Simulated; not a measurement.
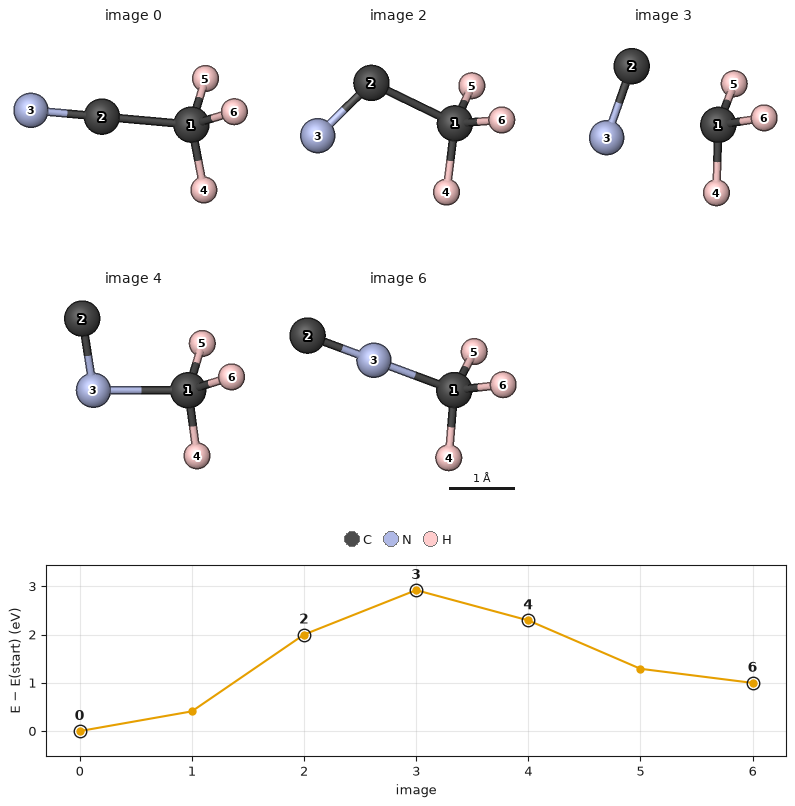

A nudged-elastic-band calculation for C$_{2}$H$_{3}$N. Images are numbered from 0 (start) to 6 (end). The picture is a ball-and-stick view, seen at a tilt.

Computed with RKS PBE0-D4/def2-SVP. Run with 5 movable images; climbing image.

Question: What happens along the path, and what is the barrier?

Answer: The highest point, image 3, lies 2.92 eV above the start and 1.92 eV above the end; the end is at +1.00 eV relative to the start. Breaking: C1–C2 (1.45 → 1.74 at the top → 2.57 Å). Forming: C1–N3 (2.60 → 1.78 at the top → 1.41 Å). The band converged in 11 iterations. The largest component of the band force went from 4.8 to 0.039 eV/Å. The climbing image converged on the top of the path. Its curvatures weren't checked. The largest force component is 0.71 eV/Å at the start and 0.66 eV/Å at the end; unless such forces sit on atoms held in place, that end is no minimum, and the barrier measured from it can be far off.

Cost: 51 s on 2 threads of Arm Neoverse V1 (shared host).
